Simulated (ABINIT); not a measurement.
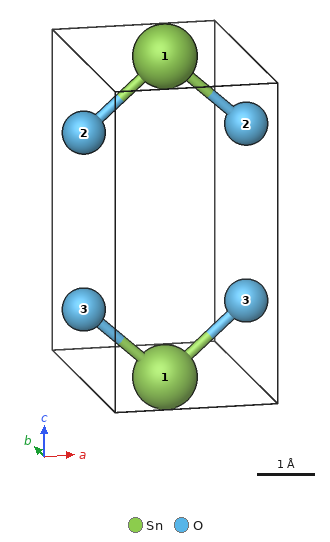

Fig. 1: The input geometry (ball-and-stick view of the cell of the calculation, seen slightly off an axis; atoms are numbered from 1 in the order of the input). An atom can appear more than once, as a periodic image. Near neighbours in the periodic cell (some may lie outside the picture): Sn has 4 O at 1.97 Å and 2 Sn at 2.94 Å; O has 2 Sn at 1.97 Å.

# SnO2: rpa calculation (part 1 of 4)

The run: rpa calculation of SnO2 (Pmmm, 3 atoms in the cell). Method and program: Kohn-Sham DFT of a periodic cell, LDA, PseudoDojo NC SR LDA v0.4 stringent, RPA, no spin polarisation (ABINIT 10.8.3).

The structure was built on a prototype by a generator; it need not be a known phase. The geometry was changed: volume scaled by 0.92.

Input file
```
# Datasets
ndtset 5

# Pseudopotentials
pp_dirpath "./"
pseudos "Sn.upf, O.upf"

# Structure
acell 2.9403986206 4.8285922938 5.8131245108 Angstrom
rprim
     1.0000000000     0.0000000000     0.0000000000
     0.0000000000     1.0000000000     0.0000000000
     0.0000000000     0.0000000000     1.0000000000
ntypat 2
znucl 50 8
natom 3
typat 1 2 2
chkprim 0
chksymtnons 0
tolsym 1.0e-6
xred
            1/2            1/2            0.0
            0.0            1/2   0.7757200000
            0.0            1/2   0.2242800000

# Plane-wave basis
ecut 42.0

# k points
kptopt 1
ngkpt 4 2 2
nshiftk 1
shiftk 0.0 0.0 0.0
istwfk *1

# Exchange and correlation
ixc 7

# Bands and occupations
occopt 1

# SCF cycle
nstep 80
diemac 6.0

# Output
iomode 3
prteig 0
prtebands 0

# Dataset 1: ground state
nband1 17
tolvrs1 1.0e-12
prtden1 1
prtwf1 0

# Dataset 2: empty bands at fixed density
iscf2 -2
getden2 1
nband2 208
nbdbuf2 18
tolwfr2 1.0e-12
nstep2 120
prtden2 0

# Dataset 3: screening
optdriver3 3
getwfk3 2
nband3 88
ecuteps3 3.6
ecutwfn3 25.0
inclvkb3 2
gwcalctyp3 1
gwrpacorr3 1
nfreqim3 6

# Dataset 4: screening
optdriver4 3
getwfk4 2
nband4 135
ecuteps4 4.8
ecutwfn4 25.0
inclvkb4 2
gwcalctyp4 1
gwrpacorr4 1
nfreqim4 6

# Dataset 5: screening
optdriver5 3
getwfk5 2
nband5 190
ecuteps5 6.0
ecutwfn5 25.0
inclvkb5 2
gwcalctyp5 1
gwrpacorr5 1
nfreqim5 6
```

Machine: 4 threads of Intel Xeon @ 2.50GHz (Skylake/Cascade Lake), 32 GiB of memory available, shared host.

Command:
```bash
mpirun --bind-to none -np 4 abinit run.abi > log 2>&1
```

What the program printed
```
.Version 10.8.3 of ABINIT
 DATASET    1 : space group Pm m m (# 47); Bravais oP (primitive ortho.)
================================================================================
 Values of the parameters that define the memory need for DATASET  1.
     intxc =       0    ionmov =       0      iscf =       7    lmnmax =       6
     lnmax =       6     mgfft =      72  mpssoang =       3    mqgrid =    3205
     natom =       3  nloc_mem =       1    nspden =       1   nspinor =       1
    nsppol =       1      nsym =       8    n1xccc =    2501    ntypat =       2
    occopt =       1   xclevel =       1
       mpw =        7272          nfft =      139968          nkpt =          12
================================================================================
================================================================================

 DATASET    2 : space group Pm m m (# 47); Bravais oP (primitive ortho.)
================================================================================
 Values of the parameters that define the memory need for DATASET  2.
     intxc =       0    ionmov =       0      iscf =      -2    lmnmax =       6
     lnmax =       6     mgfft =      72  mpssoang =       3    mqgrid =    3205
     natom =       3  nloc_mem =       1    nspden =       1   nspinor =       1
    nsppol =       1      nsym =       8    n1xccc =    2501    ntypat =       2
    occopt =       1   xclevel =       1
       mpw =        7272          nfft =      139968          nkpt =          12
================================================================================
================================================================================

 DATASET    3 : space group Pm m m (# 47); Bravais oP (primitive ortho.)
================================================================================
 Values of the parameters that define the memory need for DATASET  3.
     intxc =       0    ionmov =       0      iscf =       7    lmnmax =       6
     lnmax =       6     mgfft =      50  mpssoang =       3    mqgrid =    3001
     natom =       3  nloc_mem =       1    nspden =       1   nspinor =       1
    nsppol =       1      nsym =       8    n1xccc =    2501    ntypat =       2
    occopt =       1   xclevel =       1
       mpw =        3332          nfft =       60750          nkpt =          12
================================================================================
================================================================================

 DATASET    4 : space group Pm m m (# 47); Bravais oP (primitive ortho.)
================================================================================
 Values of the parameters that define the memory need for DATASET  4.
     intxc =       0    ionmov =       0      iscf =       7    lmnmax =       6
     lnmax =       6     mgfft =      50  mpssoang =       3    mqgrid =    3001
     natom =       3  nloc_mem =       1    nspden =       1   nspinor =       1
    nsppol =       1      nsym =       8    n1xccc =    2501    ntypat =       2
    occopt =       1   xclevel =       1
       mpw =        3332          nfft =       60750          nkpt =          12
================================================================================
================================================================================

 DATASET    5 : space group Pm m m (# 47); Bravais oP (primitive ortho.)
================================================================================
 Values of the parameters that define the memory need for DATASET  5.
     intxc =       0    ionmov =       0      iscf =       7    lmnmax =       6
     lnmax =       6     mgfft =      50  mpssoang =       3    mqgrid =    3001
     natom =       3  nloc_mem =       1    nspden =       1   nspinor =       1
    nsppol =       1      nsym =       8    n1xccc =    2501    ntypat =       2
    occopt =       1   xclevel =       1
       mpw =        3332          nfft =       60750          nkpt =          12
================================================================================
================================================================================

--------------------------------------------------------------------------------
------------- Echo of variables that govern the present computation ------------
--------------------------------------------------------------------------------
 -outvars: echo values of preprocessed input variables --------
            acell      5.5565480939E+00  9.1247170090E+00  1.0985213261E+01 Bohr
              amu      1.18710000E+02  1.59994000E+01
          chkprim           0
      chksymtnons           0
           diemac      6.00000000E+00
             ecut1     4.20000000E+01 Hartree
             ecut2     4.20000000E+01 Hartree
             ecut3     2.50000000E+01 Hartree
             ecut4     2.50000000E+01 Hartree
             ecut5     2.50000000E+01 Hartree
          ecuteps1     0.00000000E+00 Hartree
          ecuteps2     0.00000000E+00 Hartree
          ecuteps3     3.60000000E+00 Hartree
          ecuteps4     4.80000000E+00 Hartree
          ecuteps5     6.00000000E+00 Hartree
          ecutwfn1     0.00000000E+00 Hartree
          ecutwfn2     0.00000000E+00 Hartree
          ecutwfn3     2.50000000E+01 Hartree
          ecutwfn4     2.50000000E+01 Hartree
          ecutwfn5     2.50000000E+01 Hartree
           getden1          0
           getden2          1
           getden3          0
           getden4          0
           getden5          0
           getwfk1          0
           getwfk2          0
           getwfk3          2
           getwfk4          2
           getwfk5          2
        gwcalctyp1          0
        gwcalctyp2          0
        gwcalctyp3          1
        gwcalctyp4          1
        gwcalctyp5          1
        gwrpacorr1          0
        gwrpacorr2          0
        gwrpacorr3          1
        gwrpacorr4          1
        gwrpacorr5          1
             iscf1          7
             iscf2         -2
             iscf3          7
             iscf4          7
             iscf5          7
              ixc           7
           jdtset        1    2    3    4    5
         kptrlatt        4    0    0      0    2    0      0    0    2
          kptrlen      1.82494340E+01
            natom           3
            nband1         17
            nband2        208
            nband3         88
            nband4        135
            nband5        190
           nbdbuf1          0
           nbdbuf2         18
           nbdbuf3          0
           nbdbuf4          0
           nbdbuf5          0
           ndtset           5
          nfreqim1         -1
          nfreqim2         -1
          nfreqim3          6
          nfreqim4          6
          nfreqim5          6
            ngfft1         36      54      72
            ngfft2         36      54      72
            ngfft3         27      45      50
            ngfft4         27      45      50
            ngfft5         27      45      50
             nkpt          12
           npweps1          0
           npweps2          0
           npweps3        191
           npweps4        279
           npweps5        377
            nstep1         80
            nstep2        120
            nstep3         80
            nstep4         80
            nstep5         80
             nsym           8
           ntypat           2
        optdriver1          0
        optdriver2          0
        optdriver3          3
        optdriver4          3
        optdriver5          3
           prtden1          1
           prtden2          0
           prtden3          1
           prtden4          1
           prtden5          1
        prtebands           0
           prteig           0
            prtwf1          0
            prtwf2          1
            prtwf3          1
            prtwf4          1
            prtwf5          1
          spgroup          47
           tolsym      1.00000000E-06
           tolvrs1     1.00000000E-12
           tolvrs2     0.00000000E+00
           tolvrs3     0.00000000E+00
           tolvrs4     0.00000000E+00
           tolvrs5     0.00000000E+00
           tolwfr1     0.00000000E+00
           tolwfr2     1.00000000E-12
           tolwfr3     0.00000000E+00
           tolwfr4     0.00000000E+00
           tolwfr5     0.00000000E+00
            typat      1  2  2
           xangst      1.4701993103E+00  2.4142961469E+00  0.0000000000E+00
                       0.0000000000E+00  2.4142961469E+00  4.5093569455E+00
                       0.0000000000E+00  2.4142961469E+00  1.3037675653E+00
            xcart      2.7782740470E+00  4.5623585045E+00  0.0000000000E+00
                       0.0000000000E+00  4.5623585045E+00  8.5214496310E+00
                       0.0000000000E+00  4.5623585045E+00  2.4637636302E+00
             xred      5.0000000000E-01  5.0000000000E-01  0.0000000000E+00
                       0.0000000000E+00  5.0000000000E-01  7.7572000000E-01
                       0.0000000000E+00  5.0000000000E-01  2.2428000000E-01
            znucl       50.00000    8.00000

================================================================================

 chkinp: Checking input parameters for consistency, jdtset=   1.

 chkinp: Checking input parameters for consistency, jdtset=   2.

 chkinp: Checking input parameters for consistency, jdtset=   3.

 chkinp: Checking input parameters for consistency, jdtset=   4.

 chkinp: Checking input parameters for consistency, jdtset=   5.

================================================================================
== DATASET  1 ==================================================================

--- !DatasetInfo
iteration_state: {dtset: 1, }
dimensions: {natom: 3, nkpt: 12, mband: 17, nsppol: 1, nspinor: 1, nspden: 1, mpw: 7272, }
cutoff_energies: {ecut:  42.0, pawecutdg:  -1.0, }
electrons: {nelect:   3.40000000E+01, charge:   0.00000000E+00, occopt:   1.00000000E+00, tsmear:   1.00000000E-02, }
meta: {optdriver: 0, ionmov: 0, optcell: 0, iscf: 7, paral_kgb: 0, }
...

 Exchange-correlation functional for the present dataset will be:
  LDA: Perdew-Wang 92 LSD fit to Ceperley-Alder data - ixc=7
  J.P.Perdew and Y.Wang, PRB 45, 13244 (1992)

 Real(R)+Recip(G) space primitive vectors, cartesian coordinates (Bohr,Bohr^-1):
 R(1)=  5.5565481  0.0000000  0.0000000  G(1)=  0.1799678  0.0000000  0.0000000
 R(2)=  0.0000000  9.1247170  0.0000000  G(2)=  0.0000000  0.1095924  0.0000000
 R(3)=  0.0000000  0.0000000 10.9852133  G(3)=  0.0000000  0.0000000  0.0910315
 Unit cell volume ucvol=  5.5697150E+02 bohr^3
 Angles (23,13,12)=  9.00000000E+01  9.00000000E+01  9.00000000E+01 degrees

 getcut: wavevector=  0.0000  0.0000  0.0000  ngfft=  36  54  72
         ecut(hartree)=     42.000   => boxcut(ratio)=   2.02854

--- Pseudopotential description ------------------------------------------------
- pspini: atom type   1  psp file is ./Sn.upf
  50.00000  22.00000  180309                  znucl, zion, pspdat
12 -1012 2 -1 1608                            pspcod,pspxc,lmax,lloc,mmax
     nproj     2     2     2

- pspini: atom type   2  psp file is ./O.upf
   8.00000   6.00000  201201                  znucl, zion, pspdat
12 -1012 2 -1 926                             pspcod,pspxc,lmax,lloc,mmax
     nproj     2     2     1

   1.36004073E+03                                ecore*ucvol(ha*bohr**3)
--------------------------------------------------------------------------------

================================================================================

--- !BeginCycle
iteration_state: {dtset: 1, }
solver: {iscf: 7, nstep: 80, nline: 4, wfoptalg: 0, }
tolerances: {tolvrs: 1.00E-12, }
...
```

Timing: the ABINIT run behind this (3 atoms in its input) took 12 min of wall time on 4 MPI ranks of Intel Xeon Platinum 8259CL (Skylake/Cascade Lake). The machine was shared with other jobs, which can slow a run.
